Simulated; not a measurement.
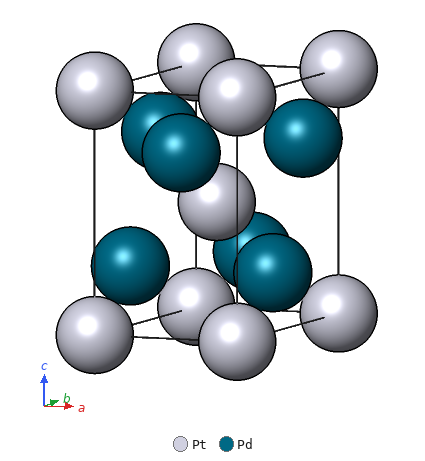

This spheres-only model is shown slightly off an axis. The parallelepiped is the simulation cell.

```xyz
6
Lattice="2.9737 0.0000 0.0000 0.0000 5.1499 0.0000 0.0000 0.0000 4.7516" Properties=species:S:1:pos:R:3 pbc="T T T"
Pt    0.0000    0.0000    0.0000
Pt    1.4868    2.5750    2.3758
Pd    0.0000    1.8076    1.1499
Pd    1.4868    0.7673    3.5257
Pd    0.0000    3.3423    3.6017
Pd    1.4868    4.3826    1.2259
```

Method used: DFT, PAW plane waves, r2SCAN. It ran with a basis cut at 500 eV, an 11×7×7 sampling of the Brillouin zone, Fermi-Dirac smearing of 0.017 eV, no spin polarisation. The pressure of the cell is 249 GPa.

What net charge does each kind of atom have (Bader)?

Answer. Pd +0.01 e; Pt -0.01 e. Little charge moves, as in a metallic or covalent solid.

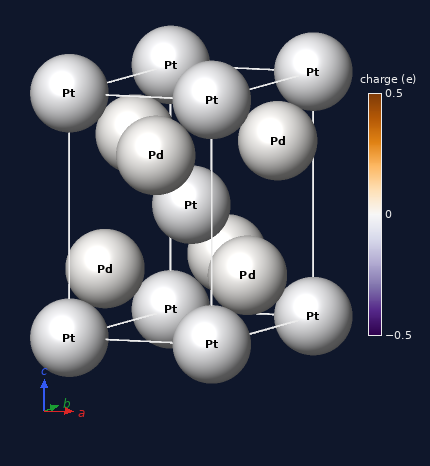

The atoms coloured by those charges.

Provenance: a generated cell, made by putting these elements into a known structure type (the compound may or may not exist in this form); not relaxed. A calculation with the program used it as input.

At this level of theory the cell isn't at rest (compressed, at 249 GPa and forces up to 10.2 eV/Å), so its distances can differ from those at equilibrium, the more so the softer the solid.

The run behind this (6 atoms in its input) took 2.5 min on one thread (processor not recorded). The program was a development build.
